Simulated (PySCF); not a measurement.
# C₃H₈FNSi: core binding energies at several levels of theory, part 3 of 4

PySCF 2.14.0. Atoms count from 0.

## (7) Core holes by ΔSCF: HF, X2C

Job settings and geometry (Å):

```
{"job": {"kind": "xps", "xc": "HF"}, "charge": 0, "multiplicity": 1}
F      0.766093     1.986938     1.654921
Si     0.310507     1.396348     0.200727
C      1.095995    -0.263571    -0.162709
C      0.016938    -1.230150     0.354238
C     -1.365333    -0.662490     0.012951
N     -1.287706     0.778634     0.189051
H      0.554850     2.533630    -0.726091
H      1.234420    -0.370947    -1.252755
H      2.074476    -0.424643     0.312381
H      0.132242    -2.246920    -0.053478
H      0.105116    -1.311577     1.450477
H     -1.636529    -0.932475    -1.028391
H     -2.133214    -1.111896     0.666458
H     -2.155464     1.295794     0.155708
```

Level: delta-SCF UKS HF, pcX-2 on the ionised atom, pcseg-1 elsewhere, spin-free X2C.

The log of the run:

```text
ground state, core basis on atom 0 (F), 159 functions
  cycle   1  E = -561.76629836  |g| = 5.92e-01
  cycle   2  E = -561.83949304  |g| = 3.47e-01
  cycle   3  E = -561.85706658  |g| = 6.49e-02
  cycle   4  E = -561.85831718  |g| = 1.09e-02
  cycle   5  E = -561.85835534  |g| = 3.44e-03
  cycle   6  E = -561.85835893  |g| = 8.86e-04
  cycle   7  E = -561.85835930  |g| = 2.54e-04
  E(ground) = -561.85835930 Eh
hole in F 1s of atom 0
  cycle   1  E = -535.57568759  |g| = 2.56e+00
  cycle   2  E = -536.25164688  |g| = 1.16e+00
  cycle   3  E = -536.46734456  |g| = 7.78e-02
  cycle   4  E = -536.46886320  |g| = 1.91e-02
  cycle   5  E = -536.46905068  |g| = 1.02e-02
  cycle   6  E = -536.46911358  |g| = 3.04e-03
  cycle   7  E = -536.46912052  |g| = 7.26e-04
  cycle   8  E = -536.46912112  |g| = 3.73e-04
  E(ion) = -536.46912112 Eh   <S^2> = 0.7608   hole on atom = 1.000   binding energy = 690.876 eV
ground state, core basis on atom 1 (Si), 170 functions
  cycle   1  E = -561.88461181  |g| = 9.63e-02
  cycle   2  E = -561.88526948  |g| = 4.13e-02
  cycle   3  E = -561.88550772  |g| = 1.05e-02
  cycle   4  E = -561.88552658  |g| = 9.31e-04
  cycle   5  E = -561.88552697  |g| = 3.52e-04
  E(ground) = -561.88552697 Eh
hole in Si 1s of atom 1
  cycle   1  E = -492.91594431  |g| = 4.32e+00
  cycle   2  E = -493.83687023  |g| = 1.01e+00
  cycle   3  E = -493.94387301  |g| = 1.34e-01
  cycle   4  E = -493.94928107  |g| = 5.07e-02
  cycle   5  E = -493.95022651  |g| = 8.94e-03
  cycle   6  E = -493.95028516  |g| = 3.47e-03
  cycle   7  E = -493.95030210  |g| = 1.48e-03
  cycle   8  E = -493.95030625  |g| = 8.33e-04
  cycle   9  E = -493.95030742  |g| = 3.70e-04
  E(ion) = -493.95030742 Eh   <S^2> = 0.7538   hole on atom = 1.000   binding energy = 1848.611 eV
hole in Si 2p of atom 1
  cycle   1  E = -557.63239124  |g| = 1.21e+00
  cycle   2  E = -557.90079214  |g| = 4.20e-01
  cycle   3  E = -557.93911881  |g| = 6.06e-02
  cycle   4  E = -557.94042106  |g| = 2.43e-02
  cycle   5  E = -557.94070578  |g| = 7.09e-03
  cycle   6  E = -557.94075738  |g| = 3.35e-03
  cycle   7  E = -557.94077593  |g| = 1.48e-03
  cycle   8  E = -557.94077981  |g| = 7.33e-04
  cycle   9  E = -557.94078056  |g| = 2.61e-04
  E(ion) = -557.94078056 Eh   <S^2> = 0.7559   hole on atom = 1.002   binding energy = 107.342 eV
  2p3/2 = 107.131 eV   2p1/2 = 107.726 eV
ground state, core basis on atom 2 (C), 159 functions
  cycle   1  E = -561.80509943  |g| = 3.14e-02
  cycle   2  E = -561.80525863  |g| = 6.89e-03
  cycle   3  E = -561.80527090  |g| = 3.45e-03
  cycle   4  E = -561.80527372  |g| = 6.73e-04
  cycle   5  E = -561.80527394  |g| = 2.42e-04
  E(ground) = -561.80527394 Eh
hole in C 1s of atom 2
  cycle   1  E = -550.58400036  |g| = 1.50e+00
  cycle   2  E = -550.93175294  |g| = 7.93e-01
  cycle   3  E = -551.14069292  |g| = 1.07e-01
  cycle   4  E = -551.14550321  |g| = 2.24e-02
  cycle   5  E = -551.14601951  |g| = 1.49e-02
  cycle   6  E = -551.14635761  |g| = 8.27e-03
  cycle   7  E = -551.14652522  |g| = 2.44e-03
  cycle   8  E = -551.14653744  |g| = 8.87e-04
  cycle   9  E = -551.14653842  |g| = 3.39e-04
  E(ion) = -551.14653842 Eh   <S^2> = 0.7852   hole on atom = 1.000   binding energy = 290.039 eV
ground state, core basis on atom 3 (C), 159 functions
  cycle   1  E = -561.80526730  |g| = 2.81e-02
  cycle   2  E = -561.80536404  |g| = 5.16e-03
  cycle   3  E = -561.80537048  |g| = 2.12e-03
  cycle   4  E = -561.80537168  |g| = 3.13e-04
  E(ground) = -561.80537168 Eh
hole in C 1s of atom 3
  cycle   1  E = -550.56569351  |g| = 1.50e+00
  cycle   2  E = -550.90575513  |g| = 8.01e-01
  cycle   3  E = -551.11808467  |g| = 1.11e-01
  cycle   4  E = -551.12346204  |g| = 2.25e-02
  cycle   5  E = -551.12408517  |g| = 1.46e-02
  cycle   6  E = -551.12446593  |g| = 8.64e-03
  cycle   7  E = -551.12464825  |g| = 2.74e-03
  cycle   8  E = -551.12466547  |g| = 7.39e-04
  cycle   9  E = -551.12466630  |g| = 3.03e-04
  E(ion) = -551.12466630 Eh   <S^2> = 0.7891   hole on atom = 1.000   binding energy = 290.637 eV
ground state, core basis on atom 4 (C), 159 functions
  cycle   1  E = -561.80460507  |g| = 2.80e-02
  cycle   2  E = -561.80469685  |g| = 5.63e-03
  cycle   3  E = -561.80470419  |g| = 2.33e-03
  cycle   4  E = -561.80470563  |g| = 3.51e-04
  E(ground) = -561.80470563 Eh
hole in C 1s of atom 4
  cycle   1  E = -550.53739107  |g| = 1.50e+00
  cycle   2  E = -550.87235578  |g| = 8.06e-01
  cycle   3  E = -551.08540809  |g| = 1.17e-01
  cycle   4  E = -551.09125784  |g| = 2.50e-02
  cycle   5  E = -551.09189462  |g| = 1.64e-02
  cycle   6  E = -551.09232133  |g| = 9.96e-03
  cycle   7  E = -551.09259074  |g| = 3.10e-03
  cycle   8  E = -551.09261443  |g| = 8.15e-04
  cycle   9  E = -551.09261533  |g| = 3.68e-04
  E(ion) = -551.09261533 Eh   <S^2> = 0.7915   hole on atom = 1.000   binding energy = 291.491 eV
ground state, core basis on atom 5 (N), 159 functions
  cycle   1  E = -561.81792977  |g| = 3.35e-02
  cycle   2  E = -561.81805177  |g| = 6.59e-03
  cycle   3  E = -561.81806051  |g| = 3.20e-03
  cycle   4  E = -561.81806274  |g| = 4.58e-04
  E(ground) = -561.81806274 Eh
hole in N 1s of atom 5
  cycle   1  E = -546.27038010  |g| = 1.85e+00
  cycle   2  E = -546.68059440  |g| = 1.03e+00
  cycle   3  E = -546.96578925  |g| = 1.13e-01
  cycle   4  E = -546.97019685  |g| = 2.29e-02
  cycle   5  E = -546.97064239  |g| = 1.42e-02
  cycle   6  E = -546.97086209  |g| = 6.68e-03
  cycle   7  E = -546.97093304  |g| = 1.88e-03
  cycle   8  E = -546.97093812  |g| = 6.82e-04
  cycle   9  E = -546.97093863  |g| = 2.54e-04
  E(ion) = -546.97093863 Eh   <S^2> = 0.7757   hole on atom = 1.000   binding energy = 404.011 eV
```

Run time: 62 s. Hardware: 1 thread of Arm Neoverse N1, shared host; peak memory 0.57 GiB.

Binding energies by hole, beside the orbital energy of the ground state; the difference holds orbital relaxation and, for a density functional, its self-interaction error:

| hole | stands for | environment | ΔSCF (eV; 2p as the shell's mean) | −ε (eV) | ⟨S²⟩ |
| --- | --- | --- | --- | --- | --- |
| F1s on F0 | F0 | fluorine bonded to Si | 690.88 | 715.2 | 0.761 |
| Si1s on Si1 | Si1 | silicon bonded to C, F, N, H, in a 5-membered ring | 1848.61 | 1876.7 | 0.754 |
| Si2p on Si1 | Si1 | silicon bonded to C, F, N, H, in a 5-membered ring | 107.33 | 115.7 | 0.756 |
| C1s on C2 | C2 | sp3 CH2 bonded to Si | 290.04 | 305.3 | 0.785 |
| C1s on C3 | C3 | sp3 CH2 in a ring | 290.64 | 305.8 | 0.789 |
| C1s on C4 | C4 | sp3 CH2 bonded to N | 291.49 | 306.6 | 0.791 |
| N1s on N5 | N5 | nitrogen bonded to C, Si, H, in a 5-membered ring | 404.01 | 423.1 | 0.776 |

With the spin-orbit splitting: Si1 2p3/2 107.13, 2p1/2 107.73 eV. The table gives each 2p level as the mean over the whole 2p shell (two parts 2p3/2, one part 2p1/2), which differs a little from the single hole in the log.

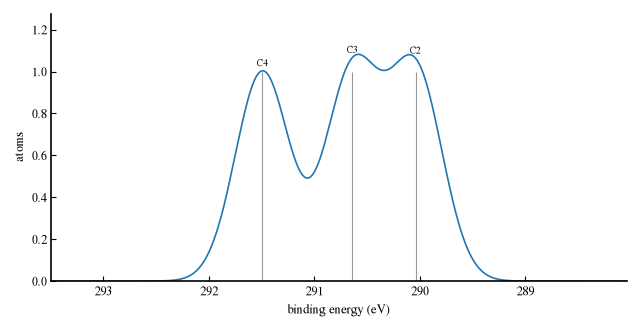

The C1s photoelectron lines, weighted by the number of atoms. Lines are broadened to a width of 0.60 eV (Gaussian).

## (8) Core-electron binding energies: SCAN, X2C

Settings changed since step 7:

```diff
@@ -1,2 +1,2 @@
-{"job": {"kind": "xps", "xc": "HF"}, "charge": 0, "multiplicity": 1}
+{"job": {"kind": "xps", "basis": "pcX-1"}, "charge": 0, "multiplicity": 1}
 F      0.766093     1.986938     1.654921
```

With the program's defaults for keys left out, this is: delta-SCF UKS SCAN, pcX-1 on the ionised atom, pcseg-1 elsewhere, spin-free X2C.

The log of the run:

```text
ground state, core basis on atom 0 (F), 138 functions
  cycle   1  E = -563.72184810  |g| = 7.88e-01
  cycle   2  E = -563.52926943  |g| = 1.32e+00
  cycle   3  E = -563.83602863  |g| = 1.11e-01
  cycle   4  E = -563.83802440  |g| = 5.86e-02
  cycle   5  E = -563.83868692  |g| = 1.11e-02
  cycle   6  E = -563.83870453  |g| = 6.85e-03
  cycle   7  E = -563.83871413  |g| = 1.74e-03
  cycle   8  E = -563.83871613  |g| = 3.69e-04
  E(ground) = -563.87949319 Eh
hole in F 1s of atom 0
  cycle   1  E = -537.52700421  |g| = 2.57e+00
  cycle   2  E = -537.35487992  |g| = 2.14e+00
  cycle   3  E = -538.30363810  |g| = 4.84e-01
  cycle   4  E = -538.30639578  |g| = 4.44e-01
  cycle   5  E = -538.40566390  |g| = 5.80e-02
  cycle   6  E = -538.40699809  |g| = 2.66e-02
  cycle   7  E = -538.40738718  |g| = 5.40e-03
  cycle   8  E = -538.40740153  |g| = 1.89e-03
  cycle   9  E = -538.40740373  |g| = 3.99e-04
  E(ion) = -538.45456658 Eh   <S^2> = 0.7563   hole on atom = 1.000   binding energy = 691.847 eV
ground state, core basis on atom 1 (Si), 150 functions
  cycle   1  E = -563.94137819  |g| = 1.84e-01
  cycle   2  E = -563.94131884  |g| = 5.04e-02
  cycle   3  E = -563.94105079  |g| = 5.83e-02
  cycle   4  E = -563.94158603  |g| = 1.09e-02
  cycle   5  E = -563.94160349  |g| = 8.14e-04
  cycle   6  E = -563.94160405  |g| = 2.00e-04
  E(ground) = -563.93750270 Eh
hole in Si 1s of atom 1
  cycle   1  E = -494.98854233  |g| = 4.35e+00
  cycle   2  E = -495.00080162  |g| = 2.18e+00
  cycle   3  E = -495.59341923  |g| = 9.05e-01
  cycle   4  E = -495.97970887  |g| = 3.54e-01
  cycle   5  E = -496.02443087  |g| = 1.38e-01
  cycle   6  E = -496.03332309  |g| = 2.70e-02
  cycle   7  E = -496.03357742  |g| = 1.50e-02
  cycle   8  E = -496.03368449  |g| = 3.96e-03
  cycle   9  E = -496.03368816  |g| = 2.70e-03
  cycle  10  E = -496.03369086  |g| = 4.39e-04
  E(ion) = -496.03902957 Eh   <S^2> = 0.7521   hole on atom = 1.000   binding energy = 1847.612 eV
hole in Si 2p of atom 1
  cycle   1  E = -559.64812618  |g| = 1.23e+00
  cycle   2  E = -559.46966643  |g| = 1.15e+00
  cycle   3  E = -559.89199461  |g| = 3.70e-01
  cycle   4  E = -559.95405544  |g| = 1.31e-01
  cycle   5  E = -559.96035471  |g| = 4.65e-02
  cycle   6  E = -559.96137692  |g| = 1.53e-02
  cycle   7  E = -559.96146473  |g| = 6.77e-03
  cycle   8  E = -559.96147951  |g| = 2.39e-03
  cycle   9  E = -559.96148240  |g| = 4.96e-04
  E(ion) = -559.96952763 Eh   <S^2> = 0.7514   hole on atom = 1.003   binding energy = 107.974 eV
  2p3/2 = 107.727 eV   2p1/2 = 108.349 eV
ground state, core basis on atom 2 (C), 138 functions
  cycle   1  E = -563.84058711  |g| = 4.90e-02
  cycle   2  E = -563.84031828  |g| = 5.93e-02
  cycle   3  E = -563.84111140  |g| = 9.43e-03
  cycle   4  E = -563.84112543  |g| = 4.14e-03
  cycle   5  E = -563.84112621  |g| = 1.30e-03
  cycle   6  E = -563.84112659  |g| = 2.08e-04
  E(ground) = -563.87869098 Eh
hole in C 1s of atom 2
  cycle   1  E = -552.60642576  |g| = 1.51e+00
  cycle   2  E = -551.90959374  |g| = 1.82e+00
  cycle   3  E = -553.12272271  |g| = 3.61e-01
  cycle   4  E = -553.16257506  |g| = 1.89e-01
  cycle   5  E = -553.17466209  |g| = 5.82e-02
  cycle   6  E = -553.17581821  |g| = 1.28e-02
  cycle   7  E = -553.17588065  |g| = 6.10e-03
  cycle   8  E = -553.17589823  |g| = 2.24e-03
  cycle   9  E = -553.17590185  |g| = 9.94e-04
  cycle  10  E = -553.17590316  |g| = 4.27e-04
  E(ion) = -553.21270966 Eh   <S^2> = 0.7678   hole on atom = 1.000   binding energy = 290.236 eV
ground state, core basis on atom 3 (C), 138 functions
  cycle   1  E = -563.84149503  |g| = 4.45e-02
  cycle   2  E = -563.84113160  |g| = 5.68e-02
  cycle   3  E = -563.84193193  |g| = 3.91e-03
  cycle   4  E = -563.84193277  |g| = 3.68e-03
  cycle   5  E = -563.84193569  |g| = 6.10e-04
  cycle   6  E = -563.84193610  |g| = 1.31e-04
  E(ground) = -563.87926253 Eh
hole in C 1s of atom 3
  cycle   1  E = -552.59103964  |g| = 1.51e+00
  cycle   2  E = -551.87395946  |g| = 1.85e+00
  cycle   3  E = -553.10671910  |g| = 3.43e-01
  cycle   4  E = -553.15034693  |g| = 1.00e-01
  cycle   5  E = -553.15311336  |g| = 6.07e-02
  cycle   6  E = -553.15469095  |g| = 6.43e-03
  cycle   7  E = -553.15471577  |g| = 2.91e-03
  cycle   8  E = -553.15472345  |g| = 1.68e-03
  cycle   9  E = -553.15472527  |g| = 6.57e-04
  cycle  10  E = -553.15472579  |g| = 2.57e-04
  E(ion) = -553.19157284 Eh   <S^2> = 0.7689   hole on atom = 1.000   binding energy = 290.827 eV
ground state, core basis on atom 4 (C), 138 functions
  cycle   1  E = -563.84098966  |g| = 4.38e-02
  cycle   2  E = -563.84065720  |g| = 5.56e-02
  cycle   3  E = -563.84140784  |g| = 3.51e-03
  cycle   4  E = -563.84141081  |g| = 2.87e-03
  cycle   5  E = -563.84141179  |g| = 6.11e-04
  cycle   6  E = -563.84141037  |g| = 1.41e-04
  E(ground) = -563.87854641 Eh
hole in C 1s of atom 4
  cycle   1  E = -552.56547355  |g| = 1.51e+00
  cycle   2  E = -551.68531658  |g| = 1.95e+00
  cycle   3  E = -553.07298352  |g| = 3.54e-01
  cycle   4  E = -553.11925928  |g| = 1.21e-01
  cycle   5  E = -553.12305349  |g| = 7.60e-02
  cycle   6  E = -553.12507813  |g| = 1.25e-02
  cycle   7  E = -553.12514388  |g| = 5.73e-03
  cycle   8  E = -553.12516454  |g| = 2.19e-03
  cycle   9  E = -553.12517053  |g| = 1.38e-03
  cycle  10  E = -553.12517145  |g| = 6.37e-04
  cycle  11  E = -553.12517218  |g| = 1.03e-04
  E(ion) = -553.16136066 Eh   <S^2> = 0.7702   hole on atom = 1.000   binding energy = 291.629 eV
ground state, core basis on atom 5 (N), 138 functions
  cycle   1  E = -563.84187718  |g| = 4.95e-02
  cycle   2  E = -563.84128390  |g| = 7.10e-02
  cycle   3  E = -563.84233408  |g| = 7.77e-03
  cycle   4  E = -563.84234122  |g| = 5.59e-03
  cycle   5  E = -563.84234814  |g| = 6.83e-04
  cycle   6  E = -563.84234946  |g| = 2.74e-04
  E(ground) = -563.87769467 Eh
hole in N 1s of atom 5
  cycle   1  E = -548.27572808  |g| = 1.87e+00
  cycle   2  E = -547.57547704  |g| = 2.09e+00
  cycle   3  E = -548.91461916  |g| = 4.24e-01
  cycle   4  E = -548.96031676  |g| = 2.21e-01
  cycle   5  E = -548.97553530  |g| = 7.22e-02
  cycle   6  E = -548.97714164  |g| = 1.78e-02
  cycle   7  E = -548.97729251  |g| = 5.18e-03
  cycle   8  E = -548.97730691  |g| = 1.40e-03
  cycle   9  E = -548.97730838  |g| = 6.57e-04
  cycle  10  E = -548.97730838  |g| = 2.26e-04
  E(ion) = -549.01209294 Eh   <S^2> = 0.7644   hole on atom = 1.000   binding energy = 404.514 eV
```

Wall time 76 s (1 thread of Arm Neoverse N1, shared host); peak memory 0.56 GiB.

The holes in one table. −ε is the ground-state orbital energy:

| hole | stands for | environment | ΔSCF (eV; 2p as the shell's mean) | −ε (eV) | ⟨S²⟩ |
| --- | --- | --- | --- | --- | --- |
| F1s on F0 | F0 | fluorine bonded to Si | 691.85 | 665.4 | 0.756 |
| Si1s on Si1 | Si1 | silicon bonded to C, F, N, H, in a 5-membered ring | 1847.61 | 1794.1 | 0.752 |
| Si2p on Si1 | Si1 | silicon bonded to C, F, N, H, in a 5-membered ring | 107.93 | 96.9 | 0.751 |
| C1s on C2 | C2 | sp3 CH2 bonded to Si | 290.24 | 273.3 | 0.768 |
| C1s on C3 | C3 | sp3 CH2 in a ring | 290.83 | 273.8 | 0.769 |
| C1s on C4 | C4 | sp3 CH2 bonded to N | 291.63 | 274.5 | 0.770 |
| N1s on N5 | N5 | nitrogen bonded to C, Si, H, in a 5-membered ring | 404.51 | 385.4 | 0.764 |

With the spin-orbit splitting: Si1 2p3/2 107.73, 2p1/2 108.35 eV. The table gives each 2p level as the mean over the whole 2p shell (two parts 2p3/2, one part 2p1/2), which differs a little from the single hole in the log.

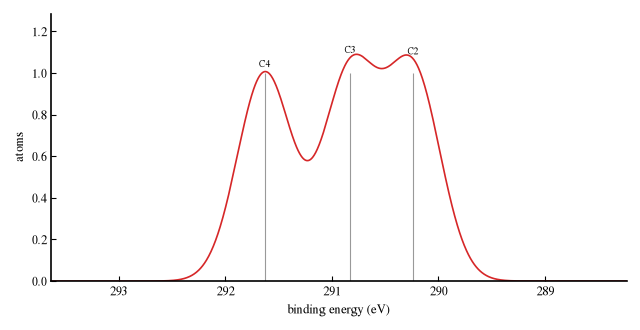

The C1s photoelectron lines, weighted by the number of atoms. Lines are broadened to a width of 0.60 eV (Gaussian).

[end of part 3 of 4]
